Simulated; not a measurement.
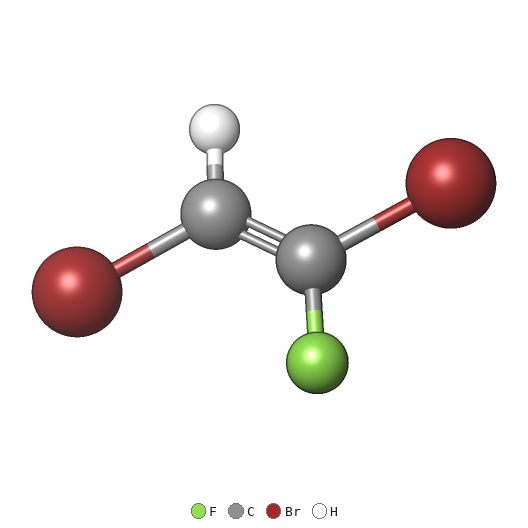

The picture shows the input geometry.

The calculation was set up as follows.

```yaml
crystal:
  periodic: [false, false, false]
  atoms:
    - {symbol: F, position_ang: [1.700982, 0.324620, 0.036047]}
    - {symbol: C, position_ang: [0.468655, 0.062312, 0.415137]}
    - {symbol: Br, position_ang: [0.275364, -0.059351, 2.269728]}
    - {symbol: C, position_ang: [-0.539895, -0.100871, -0.423805]}
    - {symbol: Br, position_ang: [-0.327454, 0.024153, -2.272896]}
    - {symbol: H, position_ang: [-1.535553, -0.314863, -0.070409]}
basis:
  gaussian: {orbitals: def2-SVP}
hamiltonian: {xc: {name: revPBE}}
md: {timestep: 2 fs, n_steps: 20, ensemble: nvt_langevin, temperature: 300, initial_velocities: maxwell_boltzmann, friction: 0.01, seed: 98}
```

Command:

```sh
dft run in.yaml --threads 4 --pin off --events-out ev --progress --plain --max-ram 10444MiB
```

What the program printed (its end):

```
mean field -144864.65405619 eV, -5323.6778437757 hartree, gradient 9.6e-6 eV, S^2 0.000000; 1 other end points of the search recorded, 0 dependent functions left out
the calculation of the forces begins
reference -144864.65409057 eV, -5323.6778450391 hartree; 46, 46 occupied and 65, 65 virtual orbitals, 1212 factors
md step    20: t =    40.00 fs  T =   115.7 K  F+E_penalty+E_count = -144864.65405619 eV  E_kin = 0.089741 eV  (29 SCF iters)
Total energy: -144864.65409057 eV, -5323.6778450391 hartree
Atom 0 at     1.665940     0.383404    -0.015545 Å, force    -0.768766    -0.440353     0.421319 eV/Å
Atom 1 at     0.426055     0.013587     0.413272 Å, force     0.366735     0.677497    -0.795176 eV/Å
Atom 2 at     0.295282    -0.107922     2.284178 Å, force    -0.077098    -0.098886     0.144070 eV/Å
Atom 3 at    -0.614175    -0.099088    -0.458741 Å, force     0.968209    -0.096720     0.525737 eV/Å
Atom 4 at    -0.279837     0.077003    -2.293388 Å, force    -0.170511     0.051205    -0.431546 eV/Å
Atom 5 at    -1.625974    -0.352305    -0.152997 Å, force    -0.318569    -0.092743     0.135596 eV/Å
Dipole moment:    -0.204037    -0.059778     0.144359 e Å
```

Self-consistency was reached.

The calculation behind this (6 atoms in its input) took 17 s of wall time on 4 threads of Intel Xeon at 2.6 GHz. The host was shared with other jobs. The program was a development build.
